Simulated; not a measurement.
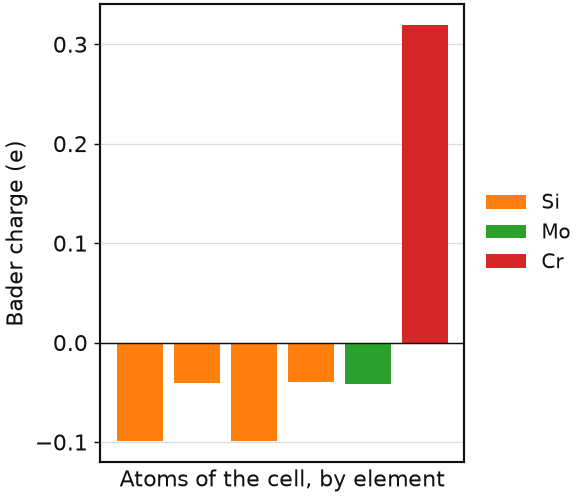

Bader charges of the atoms (positive: electrons lost).

System: CrSi₄Mo, space group Cmmm, 6 atoms in the cell.

DFT LDA, scalar-relativistic, plane waves, PAW, no spin polarisation, 10×10×8 k mesh, 420 eV cutoff, Gaussian smearing of 0.1 eV.

### What are the charges by element?

The Bader charges are Cr +0.32 e, Mo −0.04 e and Si from −0.10 to −0.04 e. Summed over the cell, Cr gives up most (0.3 e) and Si takes most (0.3 e).

The structure is an invented one, so it need not be a known or stable phase. The cell is at −9 GPa in this functional.

Run time: the LDA single point behind this (6 atoms in its input) took 2.1 min of wall time on one thread of Intel Xeon at 2.7 GHz, with a peak memory of 0.73 GiB. The host was shared with other jobs. The program was a development build.
